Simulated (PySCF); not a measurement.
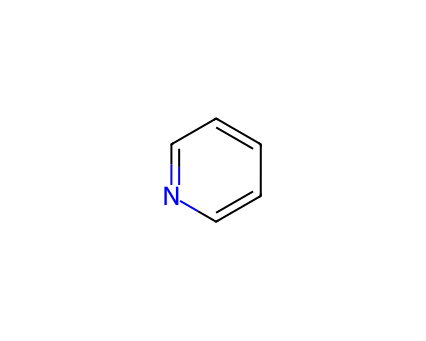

Skeletal drawing of a molecule.

Write the SMILES.

c1ccncc1

What is the molecular formula?

C5H5N.

More results for the same structure follow; atom numbers are the same in all pictures, views and colours differ. The geometry was computed by an optimisation with PBE0-D3(BJ)/def2-SVP. No frequency run is at hand to confirm it as a minimum.

### Shape

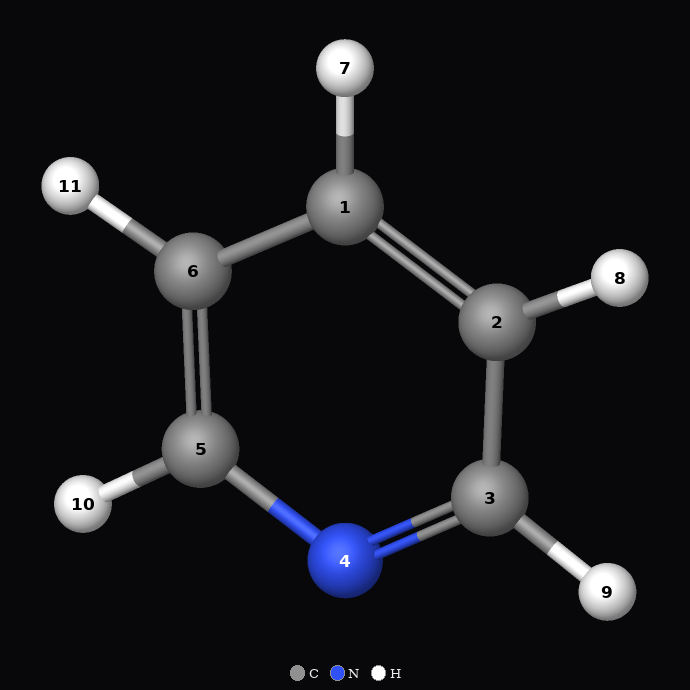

Numbered structure. No frequency run is at hand to confirm it as a minimum.

List the bonds and their lengths.

```csv
bond,length (Å),order
C1–C2,1.393,aromatic
C1–C6,1.393,aromatic
C1–H7,1.093,single
C2–C3,1.395,aromatic
C2–H8,1.092,single
C3–N4,1.331,aromatic
C3–H9,1.096,single
N4–C5,1.331,aromatic
C5–C6,1.395,aromatic
C5–H10,1.096,single
C6–H11,1.092,single
```

### Ring current

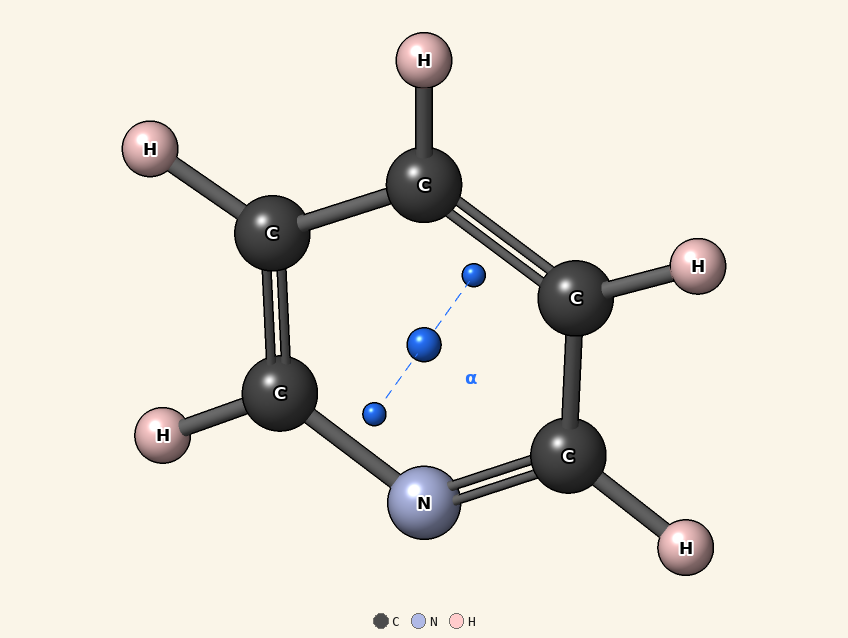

The small points mark where nucleus-independent chemical shifts (NICS) were computed: at the centre of each lettered ring and 1 Å above and below it. No frequency run is at hand to confirm it as a minimum. Level of theory: GIAO KT3/pcSseg-2 NMR shielding, non-relativistic, gas phase (PySCF 2.14.0).

Give NICS(0), NICS(1) and the out-of-plane component NICS(1)zz for each ring (means of the two sides).

```tsv
ring	members	NICS(0)	NICS(1)	NICS(1)zz
α	C5N	−7.0	−9.7	−28.2
```

Values in ppm.

What do the values say about the ring currents?

Ring α: diatropic, as in an aromatic ring. NICS is one index among several.

### Levels of theory compared

No frequency run is at hand to confirm it as a minimum. Program: PySCF 2.14.0.

Compare dipole (D) at these levels: B3LYP/pcSseg-2; B97-D/pcSseg-2; KT2/pcSseg-2; KT3/pcSseg-2; PBE0/pcSseg-2; mPW1PW91/pcSseg-2.

```json
{"level": "B3LYP/pcSseg-2", "dipole (D)": "2.26"}
{"level": "B97-D/pcSseg-2", "dipole (D)": "2.20"}
{"level": "KT2/pcSseg-2", "dipole (D)": "2.16"}
{"level": "KT3/pcSseg-2", "dipole (D)": "2.13"}
{"level": "PBE0/pcSseg-2", "dipole (D)": "2.25"}
{"level": "mPW1PW91/pcSseg-2", "dipole (D)": "2.25"}
```

### NMR shielding

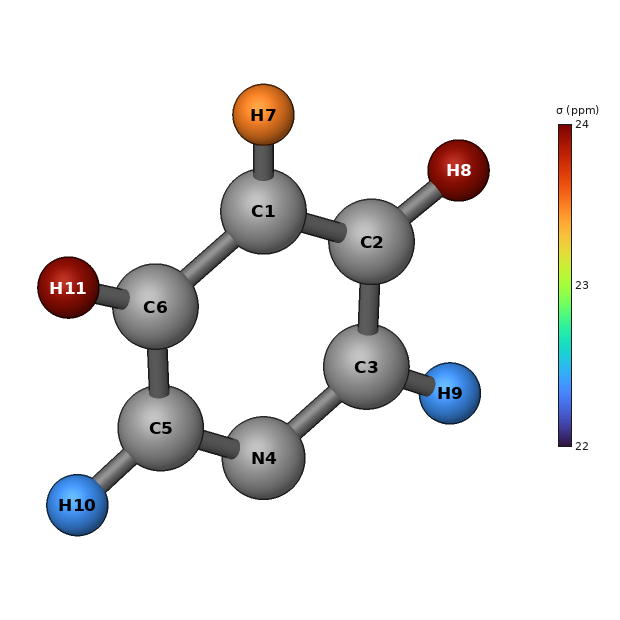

Atoms are coloured by their isotropic NMR shieldings (H only, the others grey). No frequency run is at hand to confirm it as a minimum. Method: GIAO mPW1PW91/pcSseg-2 NMR shielding, non-relativistic, gas phase (PySCF 2.14.0).

Which H atom is the most shielded (lowest chemical shift)?

H8, H11 (23.92 to 23.93 ppm).

Which H atom is the least shielded (highest chemical shift)?

H9, H10 (22.39 ppm).

How wide is the range of H shifts?

1.54 ppm.

Give the isotropic NMR shieldings of the H atoms atom by atom.

```csv
atom,σ (ppm)
H7,23.50
H8,23.93
H9,22.39
H10,22.39
H11,23.92
```

Wall time of the runs with 11 atoms in the input: PBE0-D3(BJ)/def2-SVP geometry optimisation, 37 s; mPW1PW91/pcSseg-2 NMR shielding, 45 s; PBE0/pcSseg-2 NMR shielding, 48 s; B97-D/pcSseg-2 NMR shielding, 53 s; B3LYP/pcSseg-2 NMR shielding, 55 s; KT3/pcSseg-2 NMR shielding, 55 s; KT2/pcSseg-2 NMR shielding, 57 s. They ran on one thread (processor not recorded). This isn't a like-for-like benchmark.
